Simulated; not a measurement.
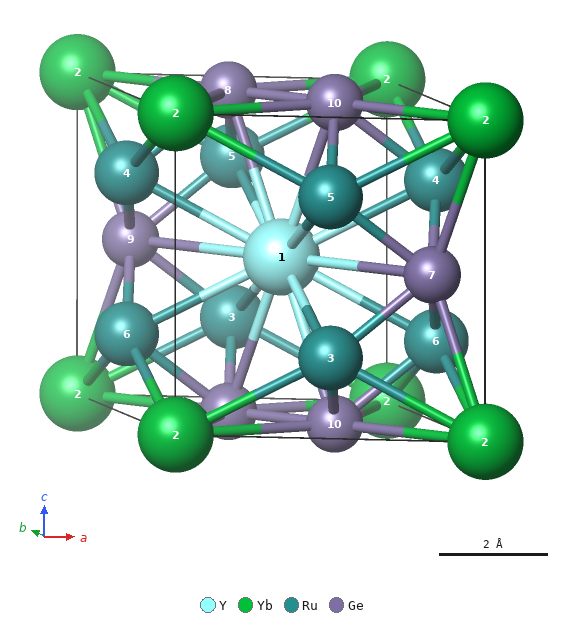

Figure 1. The input geometry (ball-and-stick view of the cell of the calculation, seen slightly off an axis; atoms are numbered from 1 in the order of the input).

## Single-point calculation of YbYGe$_{4}$Ru$_{4}$ (part 1 of 2)

- system: YbYGe$_{4}$Ru$_{4}$ (10 atoms in the cell)
- method: DFT, PBE, plane waves, PAW, Ueff = 6 eV on Ru d, spin-polarised

Figures and captions count atoms from 1; the log counts them from 0 in places.

The program's output:
```
Y: projections on atomic orbitals take those of the free atom [Ar 3d10] 4s2 4p6 4d1 5s2, of charge +0.00 (hamiltonian.pseudopotentials.projection_atoms); the dataset's partial waves leave at most 3.7e-6 of an orbital's norm unspanned inside its sphere
Yb: projections on atomic orbitals take those of the free atom [Kr 4d10] 4f14 5s2 5p6 5d0 6s2, of charge +0.00 (hamiltonian.pseudopotentials.projection_atoms); the dataset's partial waves leave at most 1.5e-4 of an orbital's norm unspanned inside its sphere
Ru: projections on atomic orbitals take those of the free atom [Ar 3d10] 4s2 4p6 4d7 5s1, of charge +0.00 (hamiltonian.pseudopotentials.projection_atoms); the dataset's partial waves leave at most 8.1e-6 of an orbital's norm unspanned inside its sphere
Ge: projections on atomic orbitals take those of the free atom [Ar] 3d10 4s2 4p2, of charge +0.00 (hamiltonian.pseudopotentials.projection_atoms); the dataset's partial waves leave at most 1.2e-6 of an orbital's norm unspanned inside its sphere
Engine: dft, aarch64-unknown-linux-gnu
Pseudopotentials: kind: paw
Pseudopotential: Y, paw, valence charge 11, recommended cutoff 420 eV (normal), Y.paw
Pseudopotential: Yb, paw, valence charge 24, recommended cutoff 420 eV (normal), Yb.paw
Pseudopotential: Ru, paw, valence charge 16, recommended cutoff 420 eV (normal), Ru.paw
Pseudopotential: Ge, paw, valence charge 14, recommended cutoff 420 eV (normal), Ge.paw
Functional definition: PBE
  parameter kappa = 0.804
  parameter beta = 0.06672455060314922
  exchange = pbe_x(kappa = kappa, mu = beta*pi^2/3)
  correlation = pbe_c(beta = beta)
Crystal: 10 atoms, lattice volume = 180.418 Å³
Basis set: ecut = 420 eV, 3483 PW (Γ), exchange–correlation on 80×80×90 points (8 copies of the dense FFT grid, shifted against one another)
Bands: 94, of which v1, the nominal top of the filled ones, is band 78 counted from 1 (77 counted from 0)
Symmetry: 1 space group operations
Space group: P1 (ITA 1), of the structure as read, at distance tolerance 5.7e-5 Å
Magnetic group: BNS 1.1 (UNI 1), of the structure as read, at distance tolerance 5.7e-5 Å
k-points: 36 of 64 (time reversal used)
Non-local potential: Y, projectors of the file, l = 0: 3, l = 1: 2, l = 2: 2, l = 3: 1
Non-local potential: Yb, projectors of the file, l = 0: 3, l = 1: 2, l = 2: 2, l = 3: 3
Non-local potential: Ru, projectors of the file, l = 0: 3, l = 1: 2, l = 2: 2, l = 3: 1
Non-local potential: Ge, projectors of the file, l = 0: 2, l = 1: 2, l = 2: 3, l = 3: 1
PAW form: soft (Blöchl's): semilocal exchange-correlation on the pseudo side does not see the compensation charge
PAW one-centre angular grid: Y, 590 points (default); XC on 64 Gauss nodes
PAW one-centre angular grid: Yb, 590 points (default); XC on 64 Gauss nodes
PAW one-centre angular grid: Ru, 590 points (default); XC on 64 Gauss nodes
PAW one-centre angular grid: Ge, 590 points (default); XC on 64 Gauss nodes
Initial density: superposition of atomic densities (chi_scale 0.1, normalization cell, long waves kept (reshape's long-wave potential 0.01 eV rms))
Starting moments: Σ|m| = 1 μB on 1 of 10 sites
Initial wavefunctions: pseudopotential atomic-orbital guess
Functional: x = pbe(κ = 0.804, μ = 0.2195149727645171), c = pbe(β = 0.06672455060314922)
SCF iter   1: F=—  HF=-58335.943906 eV  |F-HF|=—  |Δ(HF+E_count)|=         —  Δρ=4.69e-1 (↑2.75e-1 ↓4.69e-1)  dr2=1.19e3  dr2_m=1.59e1  M=3.438 μB ∫|m|=3.569 μB  β_m=1.00  ethr=3.10e-3  ⟨swp⟩=6.6  Hψ=24356  notcnv=0  defer=2
preconditioner: auto → Kerker (q_TF=auto, 2.660 Å⁻¹)  [metal: Δε(μ)=0.001 eV  Ē_g=14.992 eV  σ=0.050 eV  W_gap=0.01  n_scr=66 (ndim 8)  ℏωp=30.2 eV  f_vac=0.000  D(μ)=57.03/eV (n_scr^D=1296)]
spin=Collinear: Kerker preconditioning applied to the charge; magnetization (m = ρ↑ − ρ↓) channel mixes plain (no charge-response kernel on spin).
SCF iter   2: F=—  HF=-58487.133793 eV  |F-HF|=—  |Δ(HF+E_count)|=    1.51e2  Δρ=2.93e-1 (↑9.90e-2 ↓2.93e-1)  dr2=4.09e2  dr2_m=2.06e1  M=0.912 μB ∫|m|=1.279 μB  β_m=0.30  ethr=3.10e-3  ⟨swp⟩=5.6  Hψ=32420  notcnv=0  defer=566
SCF iter   3: F=—  HF=-58366.058005 eV  |F-HF|=—  |Δ(HF+E_count)|=    1.21e2  Δρ=1.86e-1 (↑3.90e-2 ↓1.86e-1)  dr2=5.48e1  dr2_m=1.10e1  M=0.140 μB ∫|m|=0.263 μB  β_m=0.30  ethr=3.10e-3  ⟨swp⟩=4.6  Hψ=17958  notcnv=0  defer=608
SCF iter   4: F=—  HF=-58338.298626 eV  |F-HF|=—  |Δ(HF+E_count)|=    2.78e1  Δρ=1.37e-1 (↑3.36e-2 ↓1.37e-1)  dr2=3.32e1  dr2_m=5.27e0  M=0.086 μB ∫|m|=0.187 μB  β_m=0.30  ethr=3.10e-3  ⟨swp⟩=4.0  Hψ=16261  notcnv=0  defer=707
SCF iter   5: F=—  HF=-58357.550432 eV  |F-HF|=—  |Δ(HF+E_count)|=    1.93e1  Δρ=5.27e-1 (↑5.27e-1 ↓4.51e-1)  dr2=1.93e3  dr2_m=2.41e0  M=0.249 μB ∫|m|=0.272 μB  β_m=0.30  ethr=3.10e-3  ⟨swp⟩=11.9  Hψ=30041  notcnv=0  defer=899
SCF iter   6: F=—  HF=-58347.024395 eV  |F-HF|=—  |Δ(HF+E_count)|=    1.05e1  Δρ=1.34e-1 (↑7.66e-2 ↓1.34e-1)  dr2=7.45e1  dr2_m=1.39e0  M=0.063 μB ∫|m|=0.220 μB  β_m=0.30  ethr=3.10e-3  ⟨swp⟩=6.5  Hψ=21447  notcnv=0  defer=622
SCF iter   7: F=—  HF=-58355.372931 eV  |F-HF|=—  |Δ(HF+E_count)|=    8.35e0  Δρ=1.34e-1 (↑9.62e-2 ↓1.34e-1)  dr2=1.07e2  dr2_m=6.16e-1  M=0.090 μB ∫|m|=0.254 μB  β_m=0.30  ethr=3.10e-3  ⟨swp⟩=4.4  Hψ=14500  notcnv=0  defer=621
SCF iter   8: F=—  HF=-58337.246225 eV  |F-HF|=—  |Δ(HF+E_count)|=    1.81e1  Δρ=9.70e-2 (↑6.99e-2 ↓9.70e-2)  dr2=5.51e1  dr2_m=3.10e-1  M=0.014 μB ∫|m|=0.166 μB  β_m=0.30  ethr=3.10e-3  ⟨swp⟩=5.3  Hψ=17423  notcnv=0  defer=619
SCF iter   9: F=—  HF=-58335.316700 eV  |F-HF|=—  |Δ(HF+E_count)|=    1.93e0  Δρ=8.22e-2 (↑6.33e-2 ↓8.22e-2)  dr2=4.26e1  dr2_m=1.52e-1  M=0.016 μB ∫|m|=0.124 μB  β_m=0.30  ethr=3.10e-3  ⟨swp⟩=3.9  Hψ=9060  notcnv=0  defer=609
Mixer restart at iter 9: flushing history
spin-set hold released at iteration 9 (site moments contracting): the magnetisation degrees of freedom join the quasi-Newton model from the next iteration; the mixer history was flushed
SCF iter  10: F=—  HF=-58327.680804 eV  |F-HF|=—  |Δ(HF+E_count)|=    7.64e0  Δρ=4.74e-2 (↑3.39e-2 ↓4.74e-2)  dr2=1.42e1  dr2_m=7.78e-2  M=0.003 μB ∫|m|=0.085 μB  β_m=0.40  ethr=3.10e-3  ⟨swp⟩=6.3  Hψ=17931  notcnv=0  defer=647
SCF iter  11: F=—  HF=-58324.970075 eV  |F-HF|=—  |Δ(HF+E_count)|=    2.71e0  Δρ=2.84e-2 (↑2.18e-2 ↓2.84e-2)  dr2=6.25e0  dr2_m=1.91e-2  M=-0.003 μB ∫|m|=0.062 μB  β_m=0.49  ethr=3.10e-3  ⟨swp⟩=5.0  Hψ=14575  notcnv=0  defer=654
SCF iter  12: F=—  HF=-58322.790045 eV  |F-HF|=—  |Δ(HF+E_count)|=    2.18e0  Δρ=6.55e-2 (↑6.55e-2 ↓6.04e-2)  dr2=2.57e1  dr2_m=1.08e-2  M=-0.086 μB ∫|m|=0.110 μB  β_m=0.73  ethr=3.10e-3  ⟨swp⟩=6.0  Hψ=14942  notcnv=0  defer=611  recentre
SCF iter  13: F=—  HF=-58328.116084 eV  |F-HF|=—  |Δ(HF+E_count)|=    5.33e0  Δρ=4.46e-2 (↑4.43e-2 ↓4.46e-2)  dr2=1.38e1  dr2_m=2.65e-4  M=-0.004 μB ∫|m|=0.051 μB  β_m=0.54  ethr=3.10e-3  ⟨swp⟩=5.6  Hψ=17001  notcnv=0  defer=631
SCF iter  14: F=—  HF=-58325.162403 eV  |F-HF|=—  |Δ(HF+E_count)|=    2.95e0  Δρ=3.28e-2 (↑3.28e-2 ↓3.10e-2)  dr2=7.64e0  dr2_m=1.37e-3  M=-0.004 μB ∫|m|=0.035 μB  β_m=0.77  ethr=3.10e-3  ⟨swp⟩=4.7  Hψ=14919  notcnv=0  defer=613
SCF iter  15: F=—  HF=-58324.131280 eV  |F-HF|=—  |Δ(HF+E_count)|=    1.03e0  Δρ=2.61e-2 (↑2.61e-2 ↓2.37e-2)  dr2=4.79e0  dr2_m=2.39e-3  M=-0.003 μB ∫|m|=0.025 μB  β_m=0.88  ethr=3.10e-3  ⟨swp⟩=3.9  Hψ=9916  notcnv=0  defer=594
SCF iter  16: F=—  HF=-58323.773158 eV  |F-HF|=—  |Δ(HF+E_count)|=   3.58e-1  Δρ=2.30e-2 (↑2.30e-2 ↓2.10e-2)  dr2=3.67e0  dr2_m=1.63e-3  M=-0.002 μB ∫|m|=0.018 μB  β_m=0.78  ethr=3.09e-3  ⟨swp⟩=2.6  Hψ=8533  notcnv=0  defer=591
SCF iter  17: F=—  HF=-58323.220668 eV  |F-HF|=—  |Δ(HF+E_count)|=   5.52e-1  Δρ=1.53e-2 (↑1.53e-2 ↓1.38e-2)  dr2=1.67e0  dr2_m=9.12e-4  M=-0.001 μB ∫|m|=0.012 μB  β_m=0.74  ethr=2.37e-3  ⟨swp⟩=4.4  Hψ=8513  notcnv=0  defer=597
SCF iter  18: F=—  HF=-58323.223347 eV  |F-HF|=—  |Δ(HF+E_count)|=   2.68e-3  Δρ=1.55e-2 (↑1.55e-2 ↓1.42e-2)  dr2=1.69e0  dr2_m=6.39e-4  M=-0.001 μB ∫|m|=0.011 μB  β_m=0.25  ethr=1.08e-3  ⟨swp⟩=1.9  Hψ=8534  notcnv=0  defer=595
SCF iter  19: F=—  HF=-58323.177415 eV  |F-HF|=—  |Δ(HF+E_count)|=   4.59e-2  Δρ=1.38e-2 (↑1.38e-2 ↓1.15e-2)  dr2=1.35e0  dr2_m=2.36e-3  M=-0.005 μB ∫|m|=0.023 μB  β_m=0.46  ethr=1.08e-3  ⟨swp⟩=1.3  Hψ=6190  notcnv=0  defer=595
SCF iter  20: F=—  HF=-58324.044795 eV  |F-HF|=—  |Δ(HF+E_count)|=   8.67e-1  Δρ=9.68e-2 (↑9.68e-2 ↓9.05e-2)  dr2=6.97e1  dr2_m=1.70e-2  M=-0.090 μB ∫|m|=0.100 μB  β_m=0.35  ethr=8.68e-4  ⟨swp⟩=5.2  Hψ=13835  notcnv=0  defer=602  recentre
SCF iter  21: F=—  HF=-58323.390433 eV  |F-HF|=—  |Δ(HF+E_count)|=   6.54e-1  Δρ=6.10e-2 (↑6.10e-2 ↓5.67e-2)  dr2=2.79e1  dr2_m=7.81e-3  M=-0.061 μB ∫|m|=0.065 μB  β_m=0.43  ethr=8.68e-4  ⟨swp⟩=3.4  Hψ=8835  notcnv=0  defer=537
SCF iter  22: F=—  HF=-58323.052751 eV  |F-HF|=—  |Δ(HF+E_count)|=   3.38e-1  Δρ=8.37e-3 (↑8.37e-3 ↓7.49e-3)  dr2=4.97e-1  dr2_m=3.30e-4  M=-0.003 μB ∫|m|=0.010 μB  β_m=0.28  ethr=8.68e-4  ⟨swp⟩=4.7  Hψ=9166  notcnv=0  defer=548
SCF iter  23: F=—  HF=-58323.026157 eV  |F-HF|=—  |Δ(HF+E_count)|=   2.66e-2  Δρ=8.90e-3 (↑8.90e-3 ↓8.12e-3)  dr2=5.46e-1  dr2_m=2.50e-4  M=-0.018 μB ∫|m|=0.023 μB  β_m=0.18  ethr=3.21e-4  ⟨swp⟩=3.1  Hψ=10313  notcnv=0  defer=585
SCF iter  24: F=—  HF=-58323.016848 eV  |F-HF|=—  |Δ(HF+E_count)|=   9.31e-3  Δρ=1.48e-3 (↑1.48e-3 ↓1.41e-3)  dr2=4.58e-3  dr2_m=9.85e-6  M=-0.009 μB ∫|m|=0.014 μB  β_m=0.24  ethr=3.21e-4  ⟨swp⟩=1.3  Hψ=6193  notcnv=0  defer=585
SCF iter  25: F=—  HF=-58323.016218 eV  |F-HF|=—  |Δ(HF+E_count)|=   6.30e-4  Δρ=1.92e-3 (↑1.92e-3 ↓1.72e-3)  dr2=1.95e-2  dr2_m=1.70e-5  M=-0.006 μB ∫|m|=0.011 μB  β_m=0.24  ethr=2.95e-6  ⟨swp⟩=2.3  Hψ=11528  notcnv=0  defer=586
SCF iter  26: F=—  HF=-58323.016860 eV  |F-HF|=—  |Δ(HF+E_count)|=   6.42e-4  Δρ=5.05e-3 (↑5.05e-3 ↓4.76e-3)  dr2=1.86e-1  dr2_m=3.52e-5  M=-0.010 μB ∫|m|=0.013 μB  β_m=0.12  ethr=2.95e-6  ⟨swp⟩=2.7  Hψ=11729  notcnv=0  defer=586  recentre
SCF iter  27: F=—  HF=-58323.012417 eV  |F-HF|=—  |Δ(HF+E_count)|=   4.44e-3  Δρ=7.09e-4 (↑7.09e-4 ↓6.63e-4)  dr2=1.36e-3  dr2_m=1.20e-6  M=-0.006 μB ∫|m|=0.009 μB  β_m=0.09  ethr=2.95e-6  ⟨swp⟩=2.0  Hψ=13261  notcnv=0  defer=587
SCF iter  28: F=—  HF=-58323.011555 eV  |F-HF|=—  |Δ(HF+E_count)|=   8.63e-4  Δρ=1.43e-3 (↑1.43e-3 ↓1.28e-3)  dr2=1.56e-2  dr2_m=9.90e-6  M=-0.004 μB ∫|m|=0.007 μB  β_m=0.43  ethr=8.77e-7  ⟨swp⟩=2.2  Hψ=11530  notcnv=0  defer=587  recentre
SCF iter  29: F=—  HF=-58323.012655 eV  |F-HF|=—  |Δ(HF+E_count)|=   1.10e-3  Δρ=1.70e-3 (↑1.70e-3 ↓1.66e-3)  dr2=2.08e-2  dr2_m=1.05e-6  M=-0.004 μB ∫|m|=0.007 μB  β_m=0.45  ethr=8.77e-7  ⟨swp⟩=2.9  Hψ=12242  notcnv=0  defer=587
SCF iter  30: F=—  HF=-58323.011133 eV  |F-HF|=—  |Δ(HF+E_count)|=   1.52e-3  Δρ=4.39e-4 (↑4.39e-4 ↓3.64e-4)  dr2=1.27e-3  dr2_m=2.44e-6  M=-0.003 μB ∫|m|=0.005 μB  β_m=0.55  ethr=8.77e-7  ⟨swp⟩=2.4  Hψ=11715  notcnv=0  defer=587
SCF iter  31: F=—  HF=-58323.011099 eV  |F-HF|=—  |Δ(HF+E_count)|=   3.36e-5  Δρ=4.78e-4 (↑4.78e-4 ↓4.24e-4)  dr2=1.65e-3  dr2_m=1.32e-6  M=-0.003 μB ∫|m|=0.005 μB  β_m=0.57  ethr=8.20e-7  ⟨swp⟩=1.2  Hψ=6603  notcnv=0  defer=587
SCF iter  32: F=—  HF=-58323.011016 eV  |F-HF|=—  |Δ(HF+E_count)|=   8.30e-5  Δρ=6.41e-5 (↑6.41e-5 ↓4.36e-5)  dr2=1.64e-5  dr2_m=2.37e-7  M=-0.002 μB ∫|m|=0.003 μB  β_m=0.77  ethr=8.20e-7  ⟨swp⟩=1.2  Hψ=6182  notcnv=0  defer=587
SCF iter  33: F=—  HF=-58323.011077 eV  |F-HF|=—  |Δ(HF+E_count)|=   6.07e-5  Δρ=4.92e-5 (↑3.93e-5 ↓4.92e-5)  dr2=1.52e-5  dr2_m=4.78e-8  M=-0.002 μB ∫|m|=0.003 μB  β_m=0.88  ethr=1.06e-8  ⟨swp⟩=2.7  Hψ=13779  notcnv=0  defer=587
SCF iter  34: F=—  HF=-58323.011088 eV  |F-HF|=—  |Δ(HF+E_count)|=   1.11e-5  Δρ=1.98e-4 (↑1.92e-4 ↓1.98e-4)  dr2=2.92e-4  dr2_m=1.56e-8  M=-0.002 μB ∫|m|=0.003 μB  β_m=0.55  ethr=9.79e-9  ⟨swp⟩=2.6  Hψ=11632  notcnv=0  defer=587  recentre
SCF iter  35: F=—  HF=-58323.011077 eV  |F-HF|=—  |Δ(HF+E_count)|=   1.12e-5  Δρ=3.52e-5 (↑3.52e-5 ↓2.64e-5)  dr2=7.65e-6  dr2_m=3.89e-8  M=-0.002 μB ∫|m|=0.003 μB  β_m=0.48  ethr=9.79e-9  ⟨swp⟩=2.7  Hψ=11629  notcnv=0  defer=587
SCF iter  36: F=—  HF=-58323.011076 eV  |F-HF|=—  |Δ(HF+E_count)|=   1.87e-7  Δρ=2.13e-5 (↑2.13e-5 ↓1.30e-5)  dr2=2.39e-6  dr2_m=3.32e-8  M=-0.002 μB ∫|m|=0.003 μB  β_m=0.74  ethr=4.94e-9  ⟨swp⟩=1.2  Hψ=6203  notcnv=0  defer=587
SCF iter  37: F=—  HF=-58323.011076 eV  |F-HF|=—  |Δ(HF+E_count)|=   1.03e-8  Δρ=4.75e-6 (↑4.75e-6 ↓4.71e-6)  dr2=1.39e-8  dr2_m=2.84e-8  M=-0.002 μB ∫|m|=0.003 μB  β_m=0.72  ethr=6.45e-11  ⟨swp⟩=14.1  Hψ=43768  notcnv=0
SCF iter  38: F=—  HF=-58323.011076 eV  |F-HF|=—  |Δ(HF+E_count)|=   2.88e-9  Δρ=8.51e-6 (↑8.51e-6 ↓1.69e-6)  dr2=1.13e-7  dr2_m=3.15e-8  M=-0.003 μB ∫|m|=0.003 μB  β_m=0.86  ethr=8.99e-12  ⟨swp⟩=4.1  Hψ=23323  notcnv=0
SCF iter  39: F=—  HF=-58323.011076 eV  |F-HF|=—  |Δ(HF+E_count)|=   3.41e-8  Δρ=8.48e-6 (↑1.76e-6 ↓8.48e-6)  dr2=1.20e-7  dr2_m=3.86e-8  M=-0.003 μB ∫|m|=0.003 μB  β_m=0.93  ethr=8.99e-12  ⟨swp⟩=2.5  Hψ=11906  notcnv=0
SCF iter  40: F=—  HF=-58323.011077 eV  |F-HF|=—  |Δ(HF+E_count)|=   2.38e-8  Δρ=1.11e-5 (↑8.79e-7 ↓1.11e-5)  dr2=2.63e-7  dr2_m=4.78e-8  M=-0.003 μB ∫|m|=0.004 μB  β_m=0.96  ethr=8.99e-12  ⟨swp⟩=2.1  Hψ=11471  notcnv=0
SCF iter  41: F=—  HF=-58323.011077 eV  |F-HF|=—  |Δ(HF+E_count)|=   1.72e-9  Δρ=7.22e-6 (↑4.15e-6 ↓7.22e-6)  dr2=2.25e-8  dr2_m=5.30e-8  M=-0.003 μB ∫|m|=0.004 μB  β_m=0.98  ethr=8.99e-12  ⟨swp⟩=2.2  Hψ=23453  notcnv=0
iter 42 did not close the SCF: its close was put off for a magnetic moment that had not settled (scf_convergence_deferred on its scf_iter line)
SCF iter  42: F=-58323.011076 eV  HF=-58323.011076 eV  |F-HF|=9.46e-10  |Δ(HF+E_count)|=   9.36e-8  Δρ=4.79e-6 (↑3.71e-6 ↓4.79e-6)  dr2=4.72e-9  dr2_m=2.93e-8  M=-0.002 μB ∫|m|=0.003 μB  β_m=0.99  ethr=8.99e-12  ⟨swp⟩=5.1  Hψ=25305  notcnv=0
iter 43 did not close the SCF: its close was put off for a magnetic moment that had not settled (scf_convergence_deferred on its scf_iter line)
SCF iter  43: F=-58323.011076 eV  HF=-58323.011076 eV  |F-HF|=1.85e-8  |Δ(HF+E_count)|=   2.51e-8  Δρ=5.15e-6 (↑2.34e-6 ↓5.15e-6)  dr2=2.11e-8  dr2_m=2.26e-8  M=-0.002 μB ∫|m|=0.003 μB  β_m=1.00  ethr=3.04e-12  ⟨swp⟩=2.0  Hψ=23036  notcnv=0
iter 44 did not close the SCF: its close was put off for a magnetic moment that had not settled (scf_convergence_deferred on its scf_iter line)
SCF iter  44: F=-58323.011076 eV  HF=-58323.011076 eV  |F-HF|=1.75e-8  |Δ(HF+E_count)|=   1.97e-8  Δρ=4.74e-6 (↑2.04e-6 ↓4.74e-6)  dr2=1.95e-8  dr2_m=1.83e-8  M=-0.002 μB ∫|m|=0.002 μB  β_m=1.00  ethr=3.04e-12  ⟨swp⟩=2.0  Hψ=23341  notcnv=0
SCF iter  45: F=—  HF=-58323.011076 eV  |F-HF|=—  |Δ(HF+E_count)|=   1.52e-9  Δρ=5.57e-6 (↑5.57e-6 ↓2.46e-6)  dr2=1.21e-7  dr2_m=5.00e-9  M=-0.001 μB ∫|m|=0.001 μB  β_m=1.00  ethr=3.04e-12  ⟨swp⟩=3.0  Hψ=14630  notcnv=0  recentre
```

The run behind this (10 atoms in its input) took 1.9 min on 8 threads of Arm Neoverse V2, with a peak memory of 1.8 GiB. Launch command: `dft run input.yaml --threads 8 --pin off --max-ram 14336MiB --backend cpu --events-out ev --progress --plain --runs-dir out`. The host was shared with other jobs. The program was a development build.
